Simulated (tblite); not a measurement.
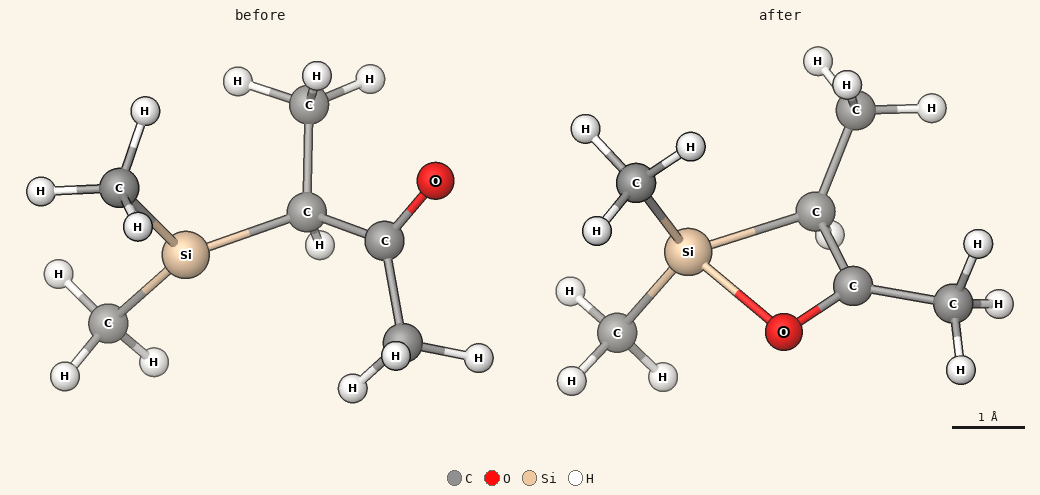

The structure of C6H13OSi (charge +1) before (left) and after (right) a relaxation, at one scale.

Style: ball-and-stick. Shown face on.

These are results of tblite, GFN2-xTB geometry optimisation, gas phase, not measurements. 

### What changed between the two?

The O atom moves most after the best rigid fit: 3.19 Å. Largest moves by element: O 3.19 Å, H 1.89 Å, C 0.96 Å, Si 0.26 Å. Among the contacts that change: O–Si 3.737 → 1.914 Å, C–Si 2.802 → 2.366 Å, C–Si 1.867 → 1.953 Å, C–O 1.205 → 1.254 Å. New bonds form: O–Si (3.74 → 1.91 Å). Among the angles between lasting bonds that change: C–C–Si 112.7° → 85.9°, C–C–Si 111.4° → 124.5°, O–C–C 120.4° → 108.9°. Among other motions, torsion angles change about C–C by about 165°, C–C by about 135°, C–Si by about 50°. After 254 geometry steps the energy has fallen by 34.1 kcal/mol.

The GFN2-xTB geometry optimisation behind this (21 atoms in its input) took 2.3 s of wall time on one thread of Arm Neoverse V1, with a peak memory of 0.18 GiB. The host was shared, so the time is rough.
